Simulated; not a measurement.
# Ru2Rh: one candidate structure

Aim: relax Ru2Rh from this start, AlB2 type (P6/mmm, No. 191), and see where it ends.

Method: DFT PBE, scalar-relativistic, plane waves, PAW.

## 1. The starting structure

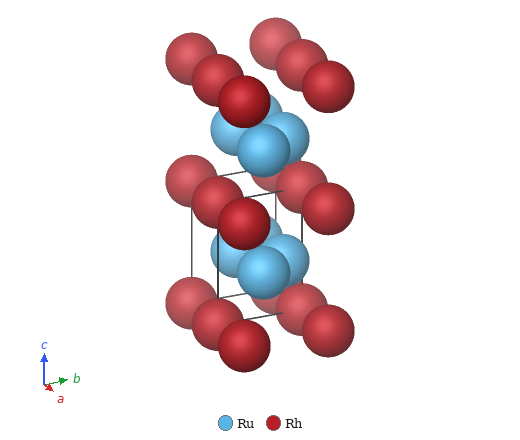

The starting structure, seen slightly off an axis (ruthenium blue, rhodium red). 2×1×2 cells are drawn. Atoms on the faces are drawn again on the opposite ones.

Structure file:

```xyz
3
Lattice="3.3876 0.0000 0.0000 -1.6938 2.9337 0.0000 0.0000 0.0000 3.6577" Properties=species:S:1:pos:R:3 pbc="T T T"
Ru    0.0000    1.9558    1.8288
Ru    1.6938    0.9779    1.8288
Rh    0.0000    0.0000    0.0000
```

## 2. A first look at the start

Contents of input.yaml:

```yaml
crystal:
  lattice:
    - [3.3875721827, 0.0, 0.0]
    - [-1.6937860913, 2.9337235673, 0.0]
    - [0.0, 0.0, 3.6576776059]
  atoms:
    - { symbol: Ru, position: [0.3333333333, 0.6666666667, 0.5] }
    - { symbol: Ru, position: [0.6666666667, 0.3333333333, 0.5] }
    - { symbol: Rh, position: [0.0, 0.0, 0.0] }
basis:
  ecutwfc: 420
kpoints:
  mp_grid: { grid: [6, 6, 6] }
hamiltonian:
  xc: pbe
scf:
  occupations: { method: gaussian, width: 0.1 }
  lower_state_search: "off"
output:
  forces: true
  stress: true
  eigenvalues: true
```

Started as:

```
dft run input.yaml --threads 1 --pin off --max-ram 2560MiB --backend cpu --events-out ev --progress --plain --runs-dir out
```

The log of the run (excerpt; [...] marks lines left out):

```text
[...]
SCF converged after 7 iterations
Free energy (F): -18149.847608 eV
[...]
E sigma→0 (E₀):  -18149.835434 eV
Entropy (-TS):   -0.024348 eV (-8.116 meV/atom)
Fermi energy:    27.345799 eV
[...]
--- Forces (eV/Å), atoms counted from 1 ---
  atom   1  Ru     0.00000000     0.00000000     0.00000000
  atom   2  Ru     0.00000000    -0.00000000    -0.00000000
  atom   3  Rh     0.00000000    -0.00000000     0.00000000
[...]
--- Stress (GPa, compression-positive) ---
      231.596903      -0.000000       0.000000
       -0.000000     231.596903       0.000000
        0.000000       0.000000      51.907851
  P = ⅓ Tr σ = 171.7006 GPa (1717.006 kbar)
--- Band table (eV; the first three rows and the last of 28) ---
[...]
```

It took 2 s on 1 thread of Arm Neoverse V2, shared host; peak memory 0.3 GiB.

The probe gives pressure 171.7 GPa, largest force 0.00 eV/Å, gap on this mesh none (metal). With stress or forces this large, a rough relaxation on a coarse mesh goes ahead of the careful one.

(Continued in part 2 of 3.)
